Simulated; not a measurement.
# Single-point calculation, with input and output: K₂PtO₆

K₂PtO₆ (Immm, 9 atoms in the cell), computed with DFT, r2SCAN+rVV10, plane waves, PAW, no spin polarisation.

The structure was built on a prototype by a generator; it need not be a known phase. The geometry comes from this level: r2scan-rvv10. Figures and captions count atoms from 1; the log counts them from 0 in places.

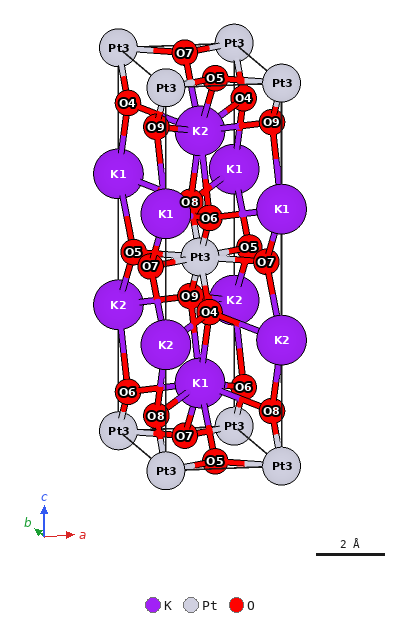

*The structure (ball-and-stick view of the cell 2 times as large as that of the calculation, set on its symmetry axes, seen slightly off an axis; atoms are numbered from 1 in the order of the input).*

### Input
```yaml
crystal:
  lattice:
    - [-1.7469970249, 3.2710104127, 5.7499988989]
    - [1.7469970249, -3.2710104127, 5.7499988989]
    - [1.7469970249, 3.2710104127, -5.7499988989]
  atoms:
    - { symbol: K, position: [0.6709419033, 0.6709419033, 0.0] }
    - { symbol: K, position: [0.3290580967, 0.3290580967, 0.0] }
    - { symbol: Pt, position: [0.0, 0.0, 0.0] }
    - { symbol: O, position: [0.6759335941, 0.8770750458, 0.7988585483] }
    - { symbol: O, position: [0.1790990625, 0.5, 0.6790990625] }
    - { symbol: O, position: [0.9217835026, 0.1229249542, 0.7988585483] }
    - { symbol: O, position: [0.8209009375, 0.5, 0.3209009375] }
    - { symbol: O, position: [0.3240664059, 0.1229249542, 0.2011414517] }
    - { symbol: O, position: [0.0782164974, 0.8770750458, 0.2011414517] }
kpoints:
  mp_grid: { grid: [10, 10, 10] }
  band_path:
    path:
      - [0.0, 0.0, 0.0]
      - [0.5, 0.5, -0.5]
      - [0.273077503, 0.726922497, -0.273077503]
      - [-0.273077503, 0.273077503, 0.273077503]
      - [0.3309036916, -0.3309036916, 0.3309036916]
      - [0.6690963084, 0.3309036916, -0.3309036916]
      - [0.0, 0.5, 0.0]
      - [0.25, 0.25, 0.25]
      - [0.5, 0.0, 0.0]
    npoints: 1
hamiltonian:
  xc: r2scan
  dispersion: rvv10
scf:
  occupations: { method: fermi_dirac, width: 0.03 }
  n_extra_bands: 6
output:
  forces: true
  stress: true
  eigenvalues: true
```

Hardware: 4 threads of Intel Xeon (Sapphire Rapids), 32 GiB of memory available, shared host.

Launch command:
```bash
dft run input.yaml --threads 4 --pin off --max-ram 4608MiB --backend cpu --events-out ev --progress --plain --runs-dir out
```

### The program's output
```
basis.fft_grid_basis auto: the FFT boxes are laid along the combinations [[1, 0, 1], [0, 1, 1], [0, 0, 1]] of the cell's own vectors, 6.542, 3.494 and 6.842 Å long. The dense box has 54×30×60 points. Along the cell's own vectors, as sized, it would have 60×60×60, 2.22 times as many. Of the 8 symmetry operations that the crystal satisfies within crystal.symmetry.tolerance (time reversal apart; of a slab, those that keep its plane) the dense box along the cell's own vectors carries 8, and the one as laid loses 6 of those. basis.fft_grid_basis: typed keeps the cell's own vectors: state it where this run's energies or levels are differenced outside the engine with another run's, or held beside a run that keeps those vectors.
scf.n_extra_bands = 6 over 36 filled bands (N_el = 72.0): the run solves 42 bands
Engine: dft, x86_64-unknown-linux-gnu
Pseudopotentials: kind: paw
Pseudopotential: K, paw, valence charge 9, recommended cutoff 500 eV (meta_gga), K.paw
Pseudopotential: Pt, paw, valence charge 18, recommended cutoff 500 eV (meta_gga), Pt.paw
Pseudopotential: O, paw, valence charge 6, recommended cutoff 500 eV (meta_gga), O.paw
Functional definition: r2SCAN+rVV10
  parameter k0 = 0.174
  parameter k1 = 0.065
  parameter a1 = 4.9479
  exchange = r2scan_x(k0 = k0, k1 = k1, a1 = a1)
  correlation = r2scan_c + rvv10(11.95, 0.0093)
Crystal: 9 atoms, lattice volume = 131.432 Å³
Basis set: ecut = 500 eV, 3349 PW (Γ), FFT grids on a1+a3, a2+a3, a3, exchange–correlation on 216×120×240 points (64 copies of the dense FFT grid, shifted against one another)
Bands: 42, of which v1, the nominal top of the filled ones, is band 36 counted from 1 (35 counted from 0)
Symmetry: 8 space group operations
Space group: Immm (ITA 71), of the structure as read, at distance tolerance 5.1e-5 Å
k-points: 171 of 1000
Non-local potential: K, projectors of the file, l = 0: 3, l = 1: 2, l = 2: 2
Non-local potential: Pt, projectors of the file, l = 0: 3, l = 1: 2, l = 2: 2, l = 3: 1
Non-local potential: O, projectors of the file, l = 0: 2, l = 1: 2, l = 2: 1
PAW form: soft (Blöchl's): semilocal exchange-correlation on the pseudo side does not see the compensation charge
rVV10 density: all electrons in the spheres
PAW frozen core: K, regenerated for the run's functional (the file was generated under x = pbe(κ = 0.804, μ = 0.2195149727645171), c = pbe(β = 0.06672455060314922))
PAW frozen core: Pt, regenerated for the run's functional (the file was generated under x = pbe(κ = 0.804, μ = 0.2195149727645171), c = pbe(β = 0.06672455060314922))
PAW frozen core: O, regenerated for the run's functional (the file was generated under x = pbe(κ = 0.804, μ = 0.2195149727645171), c = pbe(β = 0.06672455060314922))
PAW one-centre angular grid: K, 302 points (default); XC on 160 Gauss nodes
PAW one-centre angular grid: Pt, 590 points (default); XC on 160 Gauss nodes
PAW one-centre angular grid: O, 302 points (default); XC on 160 Gauss nodes
Initial density: superposition of atomic densities (neutral atoms: chi_scale 0, normalization atom), corrected by the library's trained network
Initial wavefunctions: pseudopotential atomic-orbital guess
Functional: x = r2scan, c = r2scan + rvv10(b = 11.95, C = 0.0093); τ floored in thin density (d = 2e-4 eV/Å³)
SCF iter   1: F=—  HF=-19012.350437 eV  |F-HF|=—  |Δ(HF+E_count)|=         —  Δρ=2.42e-2  dr2=4.32e-1  dr2_τ=2.28e-1  ethr=1.77e-3  ⟨swp⟩=6.8  Hψ=29366  notcnv=0
preconditioner: auto → LDOS  [metal: Δε(μ)=0.001 eV  Ē_g=10.534 eV  σ=0.030 eV  W_gap=0.01  n_scr=38 (ndim 8)  ℏωp=25.1 eV  f_vac=0.151  D(μ)=16.57/eV (n_scr^D=246)  β→1.0]
SCF iter   2: F=—  HF=-19012.467093 eV  |F-HF|=—  |Δ(HF+E_count)|=   1.17e-1  Δρ=1.07e-2  dr2=7.99e-2  dr2_τ=3.12e-2  ethr=6.00e-4  ⟨swp⟩=2.1  Hψ=13614  notcnv=0  defer=26
SCF iter   3: F=—  HF=-19012.457053 eV  |F-HF|=—  |Δ(HF+E_count)|=   1.00e-2  Δρ=3.74e-3  dr2=2.77e-2  dr2_τ=1.15e-3  ethr=1.11e-4  ⟨swp⟩=2.1  Hψ=11986  notcnv=0  defer=26
SCF iter   4: F=—  HF=-19012.456051 eV  |F-HF|=—  |Δ(HF+E_count)|=   1.00e-3  Δρ=3.07e-3  dr2=1.72e-2  dr2_τ=2.23e-4  ethr=3.85e-5  ⟨swp⟩=1.3  Hψ=7207  notcnv=0  defer=26
SCF iter   5: F=—  HF=-19012.455319 eV  |F-HF|=—  |Δ(HF+E_count)|=   7.32e-4  Δρ=2.23e-3  dr2=9.97e-3  dr2_τ=1.71e-4  ethr=2.39e-5  ⟨swp⟩=1.0  Hψ=7156  notcnv=0  defer=26
SCF iter   6: F=—  HF=-19012.454097 eV  |F-HF|=—  |Δ(HF+E_count)|=   1.22e-3  Δρ=1.24e-3  dr2=1.96e-3  dr2_τ=5.89e-5  ethr=1.39e-5  ⟨swp⟩=1.0  Hψ=7156  notcnv=0  defer=26
SCF iter   7: F=—  HF=-19012.453912 eV  |F-HF|=—  |Δ(HF+E_count)|=   1.85e-4  Δρ=2.86e-4  dr2=8.47e-5  dr2_τ=5.56e-6  ethr=2.72e-6  ⟨swp⟩=1.0  Hψ=7156  notcnv=0  defer=26
SCF iter   8: F=—  HF=-19012.453695 eV  |F-HF|=—  |Δ(HF+E_count)|=   2.16e-4  Δρ=8.23e-5  dr2=8.55e-6  dr2_τ=4.40e-7  ethr=1.18e-7  ⟨swp⟩=2.0  Hψ=9369  notcnv=0  defer=26
SCF iter   9: F=—  HF=-19012.453695 eV  |F-HF|=—  |Δ(HF+E_count)|=   1.03e-7  Δρ=3.18e-5  dr2=1.46e-6  dr2_τ=5.82e-8  ethr=1.19e-8  ⟨swp⟩=2.4  Hψ=10475  notcnv=0  defer=26
SCF iter  10: F=—  HF=-19012.453695 eV  |F-HF|=—  |Δ(HF+E_count)|=   1.27e-7  Δρ=1.26e-5  dr2=2.29e-7  dr2_τ=1.49e-8  ethr=2.03e-9  ⟨swp⟩=2.0  Hψ=11305  notcnv=0  defer=26
SCF iter  11: F=-19012.453695 eV  HF=-19012.453695 eV  |F-HF|=8.05e-9  |Δ(HF+E_count)|=   2.57e-8  Δρ=3.61e-6  dr2=1.65e-8  dr2_τ=1.46e-9  ethr=1.39e-10  ⟨swp⟩=4.8  Hψ=25883  notcnv=0
SCF 1 converged in 11 iterations: F = -19012.453695 eV  dr2 = 1.65e-8
  greatest PAW one-centre occupation: 1.001 electrons in one spin orbital (limit 2), on the Pt atom at site 2 (counted from 0), in its partial waves of l = 0
```

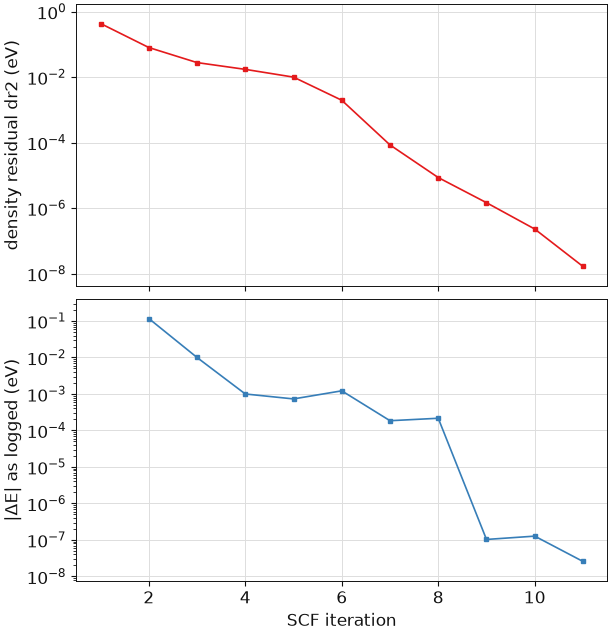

*Convergence of the self-consistent field: density residual dr2 and size of the energy change against the SCF iteration.*

The residual falls at every step.

```
NSCF: frozen V_eff on 9 k-points
SCF converged after 11 iterations
Free energy (F): -19012.453695 eV
Harris-Foulkes:  -19012.453695 eV  (|F-HF|=8.05e-9)
Internal energy: -19012.406296 eV  (E = F + TS)
E sigma→0 (E₀):  -19012.429996 eV
Entropy (-TS):   -0.047399 eV (-5.267 meV/atom)
Fermi energy:    5.000856 eV
--- Per-component energies (eV) ---
  E_band       = -769.293887
  E_kinetic    = 2175.752261
  E_local      = -7136.293476  (includes V_loc(G=0)·N_el)
  E_nonlocal   = 509.177182
  E_hartree    = 2741.680346
  E_xc         = -943.905713
  E_vxc        = -1332.191051  (∫ρ·V_xc dr)
  E_paw        = -12004.102445  (= ΣΔE_a)
  E_vpaw       = -554.078191  (= ΣTr[D̂ρ^β])
  E_aug_tail   = 0.004372  (compensation charges beyond the density's cutoff)
  E_vtau       = 84.968123  (kinetic-family band-sum trace: ∫τ·v_τ [+ j·A + Jᵃ·Aᵃ] dr)
  E_ewald      = -4353.903314
  E_core_change = -0.815510  (= ΣΔE_core)
  E_smearing   = -0.047399  (= −TS)
  E_closure    = 0.000000  (closes the sum)
  Σ components = -19012.453695   (vs F -19012.453695, Δ=0.00e0)
--- Forces (eV/Å), atoms counted from 1 ---
  atom   1  K     -0.00000000     0.00000000    -0.00253141
  atom   2  K      0.00000000     0.00000000     0.00253141
  atom   3  Pt    -0.00000000     0.00000000    -0.00000000
  atom   4  O     -0.00000000    -0.00224870    -0.07087831
  atom   5  O     -0.00000000    -0.01655660     0.00000000
  atom   6  O     -0.00000000    -0.00224870     0.07087831
  atom   7  O      0.00000000     0.01655660    -0.00000000
  atom   8  O      0.00000000     0.00224870     0.07087831
  atom   9  O      0.00000000     0.00224870    -0.07087831
  max |Σ_I F_I| component: 1.14e-28 eV/Å
--- Stress (GPa, compression-positive) ---
       -0.367022      -0.000000       0.000000
       -0.000000       0.009639      -0.000000
        0.000000      -0.000000       0.561886
  P = ⅓ Tr σ = 0.0682 GPa (0.682 kbar)
--- Band table (eV; the first three rows and the last of 171) ---
  k-point 0: bands = ["-98.1090", "-51.6525", "-51.4996", "-51.4528", "-23.6012", "-23.5676", "-15.4197", "-14.1537", "-13.2403", "-12.7626", "-12.6751", "-11.5959", "-6.4930", "-6.3153", "-6.2114", "-6.2011", "-6.1855", "-6.1556", "-2.9499", "-1.8227", "-1.2496", "-0.7100", "0.0302", "0.3684", "0.4992", "1.6728", "2.5289", "2.9074", "3.0269", "3.0809", "3.8177", "4.1615", "4.5278", "4.5928", "4.6310", "4.8596", "4.9660", "5.1144", "7.0238", "7.2782", "8.9560", "11.1155"]
  k-point 1: bands = ["-98.1090", "-51.6522", "-51.5016", "-51.4527", "-23.5944", "-23.5633", "-15.3446", "-14.1292", "-13.2207", "-12.7589", "-12.7205", "-11.6883", "-6.4760", "-6.3086", "-6.2471", "-6.2173", "-6.2034", "-6.1996", "-2.7351", "-1.7282", "-1.2653", "-0.7577", "-0.2994", "-0.2696", "1.2292", "1.9067", "2.6190", "2.7269", "2.9018", "2.9642", "3.9964", "4.1482", "4.3070", "4.7187", "4.7945", "4.8257", "4.9205", "4.9838", "7.0644", "7.1693", "8.9240", "11.3828"]
  k-point 2: bands = ["-98.1089", "-51.6515", "-51.5069", "-51.4524", "-23.5765", "-23.5519", "-15.1279", "-14.0615", "-13.1734", "-12.8547", "-12.7436", "-11.9314", "-6.4340", "-6.3726", "-6.3411", "-6.2887", "-6.2329", "-6.2098", "-2.1470", "-1.4567", "-1.2794", "-1.2562", "-0.8191", "-0.4144", "1.8049", "2.1119", "2.2462", "2.6349", "2.8967", "3.0441", "3.9771", "4.0852", "4.1704", "4.2389", "4.8350", "4.9604", "5.0655", "5.1398", "6.8735", "7.1595", "8.8872", "12.0704"]
  k-point 170: bands = ["-98.1090", "-51.6525", "-51.4996", "-51.4528", "-23.5922", "-23.5759", "-15.4341", "-14.1871", "-13.1469", "-12.7606", "-12.6577", "-11.6834", "-6.3654", "-6.3402", "-6.2298", "-6.2241", "-6.1952", "-6.1461", "-2.9459", "-1.9160", "-1.2329", "-0.6595", "0.0280", "0.3748", "0.7306", "1.5839", "2.5214", "2.6951", "3.0084", "3.1582", "3.6771", "3.6891", "4.5819", "4.7354", "4.7852", "4.8078", "5.0109", "5.0630", "7.0800", "7.2816", "9.2745", "12.1975"]
```

### Key numbers

| quantity | value |
| --- | --- |
| outcome | converged |
| space group (tolerance 0.01 Å) | Immm (71) |
| electrons treated | 72 |
| free energy | −19012.4537 eV |
| Fermi energy | 5.001 eV |
| band gap | none (metallic) |
| pressure | 0.07 GPa |
| largest force (length of the vector) | 0.071 eV/Å |
| wall time | 27 s (CPU time 1.7 min) |
| peak memory | 1.5 GiB |

### Notes

Spin–orbit coupling is left out, which matters for Pt.
